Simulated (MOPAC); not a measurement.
# Frequency calculation of C4H6Ge (part 1 of 3)

System: C4H6Ge.
Method: PM6-DH+, closed shell, dispersion DH+ (MOPAC 23.2.5).

The geometry was optimised with PM6-DH+.

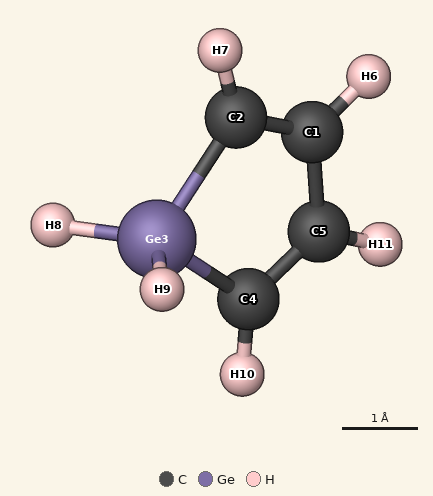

Figure 1. The structure as given in the input (ball-and-stick view, seen at a tilt; atoms are numbered from 1 in the order of the input). Sticks mark near contacts.

### Input (run.mop)
```
PM6-DH+ SINGLET FORCE THERMO(298,398,100) AUX(PRECISION=6) T=10M THREADS=1
C4H6Ge, PM6-DH+

C     -1.240353 1     0.068421 1    -0.545188 1
C     -1.048930 1    -0.594890 1     0.602077 1
Ge     0.833455 1    -0.495095 1     1.059483 1
C      1.121595 1     0.547102 1    -0.550944 1
C     -0.053735 1     0.692535 1    -1.175640 1
H     -2.199878 1     0.178363 1    -1.040837 1
H     -1.794611 1    -1.103173 1     1.187036 1
H      1.510770 1    -1.846418 1     0.996981 1
H      1.076421 1     0.311917 1     2.315869 1
H      2.074264 1     0.932461 1    -0.868034 1
H     -0.194204 1     1.232956 1    -2.106607 1
```

Machine: 1 thread of Intel Xeon (Granite Rapids), 128 GiB of memory available, shared host.

Run as:
```bash
mopac run.mop
```

### Log
```
MOPAC v23.2.5
PM6-DH+ CALCULATION RESULTS

 *  PM6-DH+    - CORRECT DISPERSION AND HYDROGEN BOND TERMS USING PM6-DH+
 *  SINGLET    - SPIN STATE DEFINED AS A SINGLET
 *  FORCE      - FORCE CALCULATION SPECIFIED
 *  THREADS=1  - MULTI-THREADING NOT USED
 *  AUX        - OUTPUT AUXILIARY INFORMATION
 *  THERMO     - THERMODYNAMIC QUANTITIES TO BE CALCULATED
PM6-DH+ SINGLET FORCE THERMO(298,398,100) AUX(PRECISION=6) T=10M THREADS=1
 C4H6Ge, PM6-DH+

   ATOM   CHEMICAL          X               Y               Z
  NUMBER   SYMBOL      (ANGSTROMS)     (ANGSTROMS)     (ANGSTROMS)

     1       C         -1.24035300  *   0.06842100  *  -0.54518800  *
     2       C         -1.04893000  *  -0.59489000  *   0.60207700  *
     3      Ge          0.83345500  *  -0.49509500  *   1.05948300  *
     4       C          1.12159500  *   0.54710200  *  -0.55094400  *
     5       C         -0.05373500  *   0.69253500  *  -1.17564000  *
     6       H         -2.19987800  *   0.17836300  *  -1.04083700  *
     7       H         -1.79461100  *  -1.10317300  *   1.18703600  *
     8       H          1.51077000  *  -1.84641800  *   0.99698100  *
     9       H          1.07642100  *   0.31191700  *   2.31586900  *
    10       H          2.07426400  *   0.93246100  *  -0.86803400  *
    11       H         -0.19420400  *   1.23295600  *  -2.10660700  *

          CARTESIAN COORDINATES

    NO.       ATOM           X           Y           Z

     1         C         -1.2404      0.0684     -0.5452
     2         C         -1.0489     -0.5949      0.6021
     3        Ge          0.8335     -0.4951      1.0595
     4         C          1.1216      0.5471     -0.5509
     5         C         -0.0537      0.6925     -1.1756
     6         H         -2.1999      0.1784     -1.0408
     7         H         -1.7946     -1.1032      1.1870
     8         H          1.5108     -1.8464      0.9970
     9         H          1.0764      0.3119      2.3159
    10         H          2.0743      0.9325     -0.8680
    11         H         -0.1942      1.2330     -2.1066

 "Third-Generation Hydrogen-Bonding Corrections for Semiempirical QM Methods and Force Fields"

           Empirical Formula: C4 H6 Ge  =    11 atoms

      MOLECULAR POINT GROUP   :   C2v

 SINGLET STATE CALCULATION

      RHF CALCULATION, NO. OF DOUBLY OCCUPIED LEVELS = 13

          *********************************************
          *                                           *
          *                 WARNING                   *
          *                                           *
          *********************************************

          Dispersion parameters missing for Germanium

          *********************************************
          *                                           *
          *              END OF WARNING               *
          *                                           *
          *********************************************

          HEAT OF FORMATION =      47.274619 KCALS/MOLE

          CARTESIAN COORDINATE DERIVATIVES

   NUMBER  ATOM         X            Y            Z

     1       C      0.004170    -0.002262     0.035626
     2       C      0.010155    -0.010963    -0.027715
     3      Ge      0.005655     0.003093     0.010232
     4       C     -0.027507    -0.021879    -0.007394
     5       C      0.011395     0.018889     0.010601
     6       H      0.007600     0.009397    -0.002461
     7       H     -0.015133     0.002990    -0.012704
     8       H      0.003761    -0.012249    -0.004730
     9       H      0.008963     0.008695     0.015151
    10       H     -0.008661     0.002425    -0.001018
    11       H     -0.000391     0.001870    -0.015587

 DIPOLE           X         Y         Z       TOTAL
 POINT-CHG.     0.590     0.305    -0.000     0.664
 HYBRID        -0.288    -0.149    -0.000     0.324
 SUM            0.302     0.156    -0.000     0.340

          GRADIENT NORM =   0.07596

          MOLECULAR WEIGHT =  126.68

          ROTATIONAL CONSTANTS IN CM(-1)

          A =    0.22318902   B =    0.10907237   C =    0.07544363

           PRINCIPAL MOMENTS OF INERTIA IN UNITS OF 10**(-40)*GRAM-CM**2

          A =      125.4217   B =      256.6438   C =      371.0420

          ORIENTATION OF MOLECULE IN FORCE CALCULATION

    NO.       ATOM         X         Y         Z

     1          C      -1.2266   -1.4670    0.0002
     2          C       0.1123   -1.4670    0.0002
     3         Ge       0.7239    0.3738    0.0002
     4          C      -1.1310    0.9411   -0.0008
     5          C      -1.9064   -0.1506   -0.0006
     6          H      -1.8430   -2.3607    0.0004
     7          H       0.7587   -2.3265    0.0002
     8          H       1.4366    0.7408   -1.2828
     9          H       1.4354    0.7418    1.2836
    10          H      -1.4574    1.9658   -0.0015
    11          H      -2.9918   -0.1356   -0.0013

    FIRST DERIVATIVES WILL BE USED IN THE CALCULATION OF SECOND DERIVATIVES

          ESTIMATED TIME TO COMPLETE CALCULATION =        0.26 SECONDS

    FOR POINT-GROUP C2v  THERE ARE   4 UNIQUE SYMMETRY FUNCTIONS.

 STEP:   1 TIME =     0.00 SECS, INTEGRAL =      0.00 TIME LEFT:    599.99
 STEP:   2 TIME =     0.00 SECS, INTEGRAL =      0.00 TIME LEFT:    599.99
 STEP:   3 TIME =     0.00 SECS, INTEGRAL =      0.01 TIME LEFT:    599.99
 STEP:   4 TIME =     0.00 SECS, INTEGRAL =      0.01 TIME LEFT:    599.98
 STEP:   5 TIME =     0.00 SECS, INTEGRAL =      0.02 TIME LEFT:    599.98
 STEP:   6 TIME =     0.00 SECS, INTEGRAL =      0.02 TIME LEFT:    599.98
 STEP:   7 TIME =     0.00 SECS, INTEGRAL =      0.02 TIME LEFT:    599.98
 STEP:   8 TIME =     0.00 SECS, INTEGRAL =      0.02 TIME LEFT:    599.97
 STEP:   9 TIME =     0.00 SECS, INTEGRAL =      0.02 TIME LEFT:    599.97
 STEP:  10                       INTEGRAL =      0.02 TIME LEFT:    599.97
 STEP:  11                       INTEGRAL =      0.02 TIME LEFT:    599.97
 STEP:  12                       INTEGRAL =      0.02 TIME LEFT:    599.97
 STEP:  13                       INTEGRAL =      0.02 TIME LEFT:    599.97
 STEP:  14                       INTEGRAL =      0.02 TIME LEFT:    599.97
 STEP:  15                       INTEGRAL =      0.02 TIME LEFT:    599.97
 STEP:  16 TIME =     0.00 SECS, INTEGRAL =      0.02 TIME LEFT:    599.97
 STEP:  17 TIME =     0.00 SECS, INTEGRAL =      0.03 TIME LEFT:    599.97
 STEP:  18 TIME =     0.00 SECS, INTEGRAL =      0.03 TIME LEFT:    599.96
 STEP:  19 TIME =     0.00 SECS, INTEGRAL =      0.03 TIME LEFT:    599.96
 STEP:  20 TIME =     0.00 SECS, INTEGRAL =      0.04 TIME LEFT:    599.96
 STEP:  21 TIME =     0.00 SECS, INTEGRAL =      0.04 TIME LEFT:    599.96
 STEP:  22 TIME =     0.00 SECS, INTEGRAL =      0.04 TIME LEFT:    599.96
 STEP:  23 TIME =     0.00 SECS, INTEGRAL =      0.04 TIME LEFT:    599.95
 STEP:  24 TIME =     0.00 SECS, INTEGRAL =      0.05 TIME LEFT:    599.95
 STEP:  25                       INTEGRAL =      0.05 TIME LEFT:    599.95
 STEP:  26                       INTEGRAL =      0.05 TIME LEFT:    599.95
 STEP:  27                       INTEGRAL =      0.05 TIME LEFT:    599.95
 STEP:  28                       INTEGRAL =      0.05 TIME LEFT:    599.95
 STEP:  29                       INTEGRAL =      0.05 TIME LEFT:    599.95
 STEP:  30                       INTEGRAL =      0.05 TIME LEFT:    599.95
 STEP:  31                       INTEGRAL =      0.05 TIME LEFT:    599.95
 STEP:  32                       INTEGRAL =      0.05 TIME LEFT:    599.95
 STEP:  33                       INTEGRAL =      0.05 TIME LEFT:    599.95

(To convert to Hartree/Bohr^2, multiply by (10^(-21) x N x a0^2)/(4.184 x 627.51) =  0.0642)

           FORCE MATRIX IN MILLIDYNES/ANGSTROM

                  C  1       C  2      Ge  3       C  4       C  5       H  6
 ------------------------------------------------------------------------------
     C    1  15.409718
     C    2   9.178177  13.944756
    Ge    3   0.690674   1.929543   7.577688
     C    4   1.079188   0.475731   1.929261  13.944756
     C    5   3.943557   1.079344   0.690737   9.178177  15.409718
     H    6   3.522013   0.712012   0.087531   0.047016   0.596612   4.333494
     H    7   0.670786   3.664213   0.348884   0.033330   0.144583   0.041597
     H    8   0.031114   0.211929   2.827257   0.211875   0.031130   0.015417
     H    9   0.031396   0.211603   2.827609   0.211665   0.031409   0.015523
     H   10   0.144818   0.033379   0.348922   3.664181   0.670614   0.009061
     H   11   0.596668   0.047113   0.088296   0.711978   3.521836   0.015523

                  H  7       H  8       H  9       H 10       H 11
 ------------------------------------------------------------------
     H    7   4.326465
     H    8   0.014538   3.192417
     H    9   0.014912   0.228932   3.192417
     H   10   0.007606   0.014312   0.014538   4.326465
     H   11   0.009227   0.015148   0.015417   0.041597   4.333494

          HEAT OF FORMATION =      47.274619 KCALS/MOLE

          ZERO POINT ENERGY      48.632 KCAL/MOL

           NORMAL COORDINATE ANALYSIS (Total motion = 1 Angstrom)

   Root No.       1         2         3         4         5         6         7         8

                 1 B1      1 A2      1 A1      2 B1      1 B2      2 A2      2 B2      2 A1

                 239.8     378.5     389.5     450.2     527.1     593.2     659.8     720.1

           1    0.0000   -0.0000   -0.1083   -0.0000   -0.0362   -0.0000   -0.0185   -0.0091
           2   -0.0000    0.0000   -0.0478    0.0000   -0.0655    0.0000   -0.0183   -0.0016
           3   -0.0379    0.0656   -0.0000    0.0103    0.0000    0.0194   -0.0000    0.0000
           4   -0.0000    0.0000   -0.1057    0.0000   -0.0397    0.0000   -0.0161   -0.0046
           5    0.0000   -0.0000    0.0242   -0.0000   -0.0728   -0.0000   -0.0303    0.1137
           6    0.0632   -0.0370   -0.0000   -0.0392    0.0000   -0.0238   -0.0000   -0.0000
           7    0.0000    0.0000    0.0627   -0.0000   -0.0158   -0.0000    0.0005   -0.0179
           8   -0.0000   -0.0000    0.0324    0.0000    0.0306    0.0000   -0.0009   -0.0093
           9   -0.0068   -0.0000    0.0000    0.0175   -0.0000    0.0000    0.0000   -0.0000
          10   -0.0000   -0.0000   -0.0415    0.0000    0.0823   -0.0000    0.0340    0.0901
          11    0.0000    0.0000   -0.1002   -0.0000   -0.0098    0.0000   -0.0045   -0.0696
          12    0.0632    0.0370    0.0000   -0.0392    0.0000    0.0238    0.0000    0.0000
          13    0.0000    0.0000   -0.1017   -0.0000    0.0743    0.0000    0.0257   -0.0066
          14   -0.0000   -0.0000   -0.0606    0.0000   -0.0084   -0.0000    0.0045   -0.0065
          15   -0.0379   -0.0656   -0.0000    0.0103    0.0000   -0.0194    0.0000    0.0000
          16    0.0000   -0.0001   -0.0729   -0.0000   -0.0899   -0.0000   -0.0451    0.0641
          17   -0.0000    0.0001   -0.0705   -0.0000   -0.0247    0.0000    0.0010   -0.0455
          18   -0.0869    0.2219   -0.0000    0.0034   -0.0000    0.0634   -0.0000    0.0000
          19   -0.0000    0.0000   -0.0993    0.0000   -0.0252    0.0000   -0.0180    0.0456
          20    0.0000   -0.0000    0.0267   -0.0000   -0.0565   -0.0000   -0.0298    0.1448
          21    0.1308   -0.0297   -0.0000   -0.1265    0.0000   -0.1002   -0.0000   -0.0000
          22   -0.1297   -0.0669    0.0260   -0.2353    0.0780    0.1345   -0.1648    0.1029
          23   -0.0670    0.1295    0.0134   -0.1215   -0.1510   -0.2605    0.3192    0.0531
          24   -0.1013   -0.0001   -0.0166   -0.1645    0.0001    0.0001   -0.0001    0.0723
          25    0.1298    0.0669    0.0260    0.2354    0.0780   -0.1345   -0.1648    0.1029
          26    0.0670   -0.1295    0.0134    0.1214   -0.1510    0.2605    0.3192    0.0531
          27   -0.1013    0.0001    0.0166   -0.1644    0.0001   -0.0001   -0.0001   -0.0722
          28   -0.0000   -0.0000   -0.0358    0.0000    0.0606   -0.0000    0.0347    0.1444
          29    0.0000    0.0000   -0.0964   -0.0000   -0.0122    0.0000   -0.0026   -0.0466
          30    0.1308    0.0297    0.0000   -0.1265    0.0000    0.1002    0.0000    0.0001
          31    0.0000    0.0001   -0.0997   -0.0000    0.0722    0.0000    0.0253    0.0000
          32   -0.0000   -0.0001   -0.0187   -0.0000    0.0590   -0.0000    0.0373    0.0786
          33   -0.0869   -0.2219   -0.0000    0.0034    0.0000   -0.0634    0.0000   -0.0000

   Root No.       9        10        11        12        13        14        15        16

                 3 B2      3 B1      3 A1      3 A2      4 B1      4 A2      4 A1      4 B2

                 770.7     776.2     797.4     846.7     951.4     978.5    1028.8    1099.7

           1   -0.0378    0.0000   -0.0018   -0.0000   -0.0000    0.0000    0.0031    0.0021
           2   -0.0895   -0.0000   -0.0027    0.0000    0.0000   -0.0000   -0.0672   -0.0143
           3    0.0000   -0.0211   -0.0000    0.0262    0.0358   -0.0678    0.0000    0.0000
           4   -0.0457    0.0000   -0.0015   -0.0000    0.0000   -0.0000    0.0098   -0.0035
           5    0.0922   -0.0000   -0.0340    0.0000   -0.0000    0.0000   -0.0297    0.0246
           6   -0.0000   -0.0262    0.0000    0.0399   -0.0407    0.0323    0.0000   -0.0000
           7    0.0068   -0.0000   -0.0013    0.0000   -0.0000    0.0000    0.0021   -0.0007
           8   -0.0132    0.0000   -0.0007   -0.0000    0.0000   -0.0000    0.0011    0.0014
           9    0.0000    0.0046    0.0000   -0.0000    0.0014   -0.0000   -0.0000   -0.0000
          10   -0.0487    0.0000   -0.0285    0.0000    0.0000    0.0000   -0.0186   -0.0180
          11    0.0907   -0.0000    0.0185   -0.0000   -0.0000   -0.0000    0.0252    0.0170
          12   -0.0001   -0.0262   -0.0000   -0.0399   -0.0407   -0.0323   -0.0000   -0.0000
          13    0.0949    0.0000   -0.0032    0.0000   -0.0000   -0.0000   -0.0529    0.0104
          14   -0.0210   -0.0000    0.0001   -0.0000    0.0000    0.0000    0.0415   -0.0100
          15    0.0000   -0.0211   -0.0000   -0.0262    0.0358    0.0678   -0.0000    0.0000
          16   -0.0126   -0.0001   -0.0245    0.0000    0.0001   -0.0001   -0.0020    0.1171
          17   -0.0947    0.0001    0.0111   -0.0000   -0.0001    0.0001   -0.0565   -0.0935
          18    0.0000    0.2261   -0.0000   -0.0901   -0.1984    0.2806    0.0000    0.0001
          19    0.0755   -0.0001   -0.0140    0.0001   -0.0001    0.0000    0.2849   -0.2517
          20    0.1751    0.0001   -0.0418   -0.0001    0.0001   -0.0000    0.1846   -0.1754
          21    0.0000    0.1900    0.0000   -0.2842    0.2135   -0.1068    0.0001   -0.0000
          22   -0.0028   -0.0257    0.2993   -0.0274   -0.0078   -0.0057   -0.0023   -0.0016
          23    0.0055   -0.0133    0.1546    0.0530   -0.0040    0.0111   -0.0012    0.0030
          24   -0.0000   -0.0187    0.1986   -0.0000   -0.0066   -0.0000   -0.0034   -0.0000
          25   -0.0028    0.0257    0.2995    0.0274    0.0078    0.0057   -0.0023   -0.0016
          26    0.0055    0.0133    0.1545   -0.0530    0.0040   -0.0111   -0.0012    0.0030
          27   -0.0000   -0.0187   -0.1984    0.0000   -0.0066    0.0000    0.0033   -0.0000
          28   -0.1865   -0.0001   -0.0421   -0.0001   -0.0001   -0.0000    0.3155    0.2888
          29    0.0398    0.0001    0.0128    0.0001    0.0001    0.0000    0.1253    0.1036
          30   -0.0001    0.1899   -0.0000    0.2842    0.2135    0.1068    0.0001    0.0001
          31    0.0845   -0.0001   -0.0052   -0.0000    0.0001    0.0001   -0.0472    0.0084
          32   -0.0446    0.0001   -0.0264    0.0000   -0.0001   -0.0001    0.0311   -0.1496
          33    0.0000    0.2261    0.0000    0.0901   -0.1984   -0.2806   -0.0000    0.0000

   Root No.      17        18        19        20        21        22        23        24

                 5 A1      5 B2      6 A1      7 A1      6 B2      5 B1      8 A1      7 B2

                1142.9    1237.3    1284.7    1701.6    1739.2    2293.5    2360.6    2751.7
```

The MOPAC run behind this (11 atoms in its input) took 0.08 s of wall time on one thread of Intel Xeon 6975P-C (Granite Rapids). The machine was shared, so the time is rough.
